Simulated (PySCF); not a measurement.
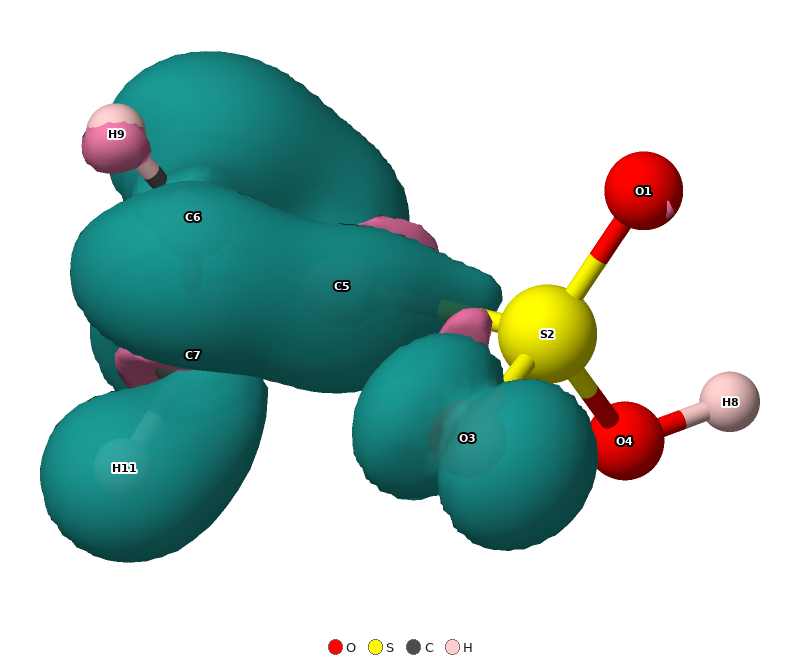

C₃H₄O₃S (charge +1, doublet). Isosurfaces of the spin density (α minus β) at +0.015 (teal) and −0.015 e/Å³ (pink), seen at an oblique angle.

Geometry: GFN2-xTB.

The calculation used UKS B3LYP, pcH-1 on C H O S, non-relativistic, mean-field spin-orbit, GIAO in PySCF 2.14.0, density-fitted response routines.

```xyz
11

O     2.0484    0.2178    1.4881
S     1.3469   -0.4089    0.4448
O     0.7725   -1.7187    0.5273
O     1.9968   -0.1680   -0.9415
C    -0.3162    0.2131    0.2329
C    -1.5284    0.3396    0.7766
C    -1.4737    0.2699   -0.6974
H     2.8059    0.3560   -0.9569
H    -2.1687    0.3728    1.6320
H    -1.5092    1.1229   -1.3799
H    -1.9688   -0.5939   -1.1518
```

Question: Where is the unpaired spin?

Answer: The unpaired spin (1 electron) lies mostly on C6 (about 0.3), C5 (about 0.2), O3 (about 0.2) and C7 (about 0.1), in electrons by Hirshfeld's partition.

The PySCF run behind this (11 atoms in its input) took 43 s of wall time on one thread of Arm Neoverse V2, with a peak memory of 0.87 GiB. The host was shared, so the time is rough.
